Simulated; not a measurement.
# A ladder of methods for C4H10Zn (diethylzinc (DEZ))

C4H10Zn: 15 atoms, total charge 0, spin state singlet. SMILES: `CC[Zn]CC`. The shape is that of a PBE0-D4/def2-TZVP optimisation.

Each level gives the electronic atomisation energy (eV). The values are calculated. Electronic energies at fixed atoms, without zero-point motion or spin-orbit coupling.

| level | kind | program | value (eV) | CPU time (all runs) |
| --- | --- | --- | --- | --- |
| HF/6-31G* (spherical functions) | Hartree–Fock | unnamed code | 42.62 | 7.3 s |
| SVWN5/6-31G* (spherical functions) | LDA | unnamed code | 64.70 | 11 s |
| PBE/6-31G* (spherical functions) | GGA | unnamed code | 57.96 | 15 s |
| r2SCAN/6-31G* (spherical functions) | meta-GGA | unnamed code | 57.19 | 33 s |
| B3LYP/6-31G* (spherical functions) | global hybrid | unnamed code | 56.58 | 20 s |
| MP2/6-31G* (spherical functions) | perturbation theory | unnamed code | 52.27 | 8.9 s |
| CCSD/6-31G* (spherical functions) | coupled cluster or CI | unnamed code | 51.36 | 81 s |

The values span 42.62 to 64.70 eV. Times are those of the runs behind each value, whatever else they computed, on shared processors: orders of magnitude only.

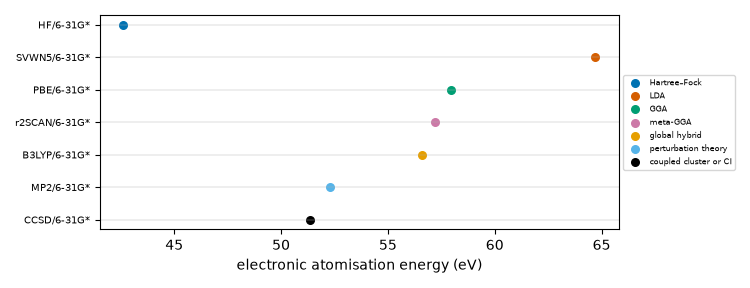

The values of the table, level by level.

Hardware used for the timed runs behind this: one thread of Arm Neoverse V1. The hosts were shared, and the program was a development build.
